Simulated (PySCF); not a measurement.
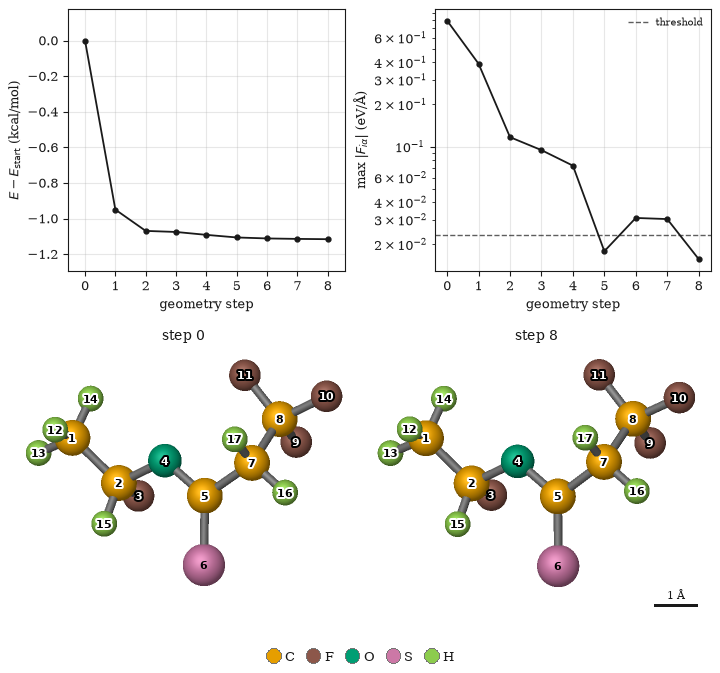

First and last geometry of a relaxation of C5H6F4OS, with the history of the run. A ball-and-stick model, seen at a tilt.

The start comes from GFN2-xTB.

Theory: PBE0-D3(BJ)/def2-SVP geometry optimisation, gas phase (PySCF 2.14.0, density-fitted response routines). 

Q: What do the curves and the structures tell?

A: It converged. The largest move after the best rigid fit is that of H17, 0.080 Å. By element the largest moves are H 0.080 Å, S 0.052 Å, F 0.050 Å, C 0.042 Å, O 0.019 Å. Some distances before and after: C1–C2 1.514 → 1.499 Å, C1–H12 1.085 → 1.098 Å, C2–F3 1.369 → 1.356 Å, C2–O4 1.403 → 1.412 Å. Bond angles that change, for instance: C5–C7–C8 111.7° → 114.0°. The energy falls by 1.12 kcal/mol in 8 geometry steps. The largest force component goes from 0.79 to 0.016 eV/Å. The run took of the order of 3 core-minutes on a shared host.

```tsv
step	E − E(0), kcal/mol	largest force component, eV/Å
0	0.00	0.7934
1	-0.95	0.3906
2	-1.07	0.1166
3	-1.08	0.0942
4	-1.09	0.0730
5	-1.11	0.0178
6	-1.11	0.0309
7	-1.11	0.0303
8	-1.12	0.0157
```
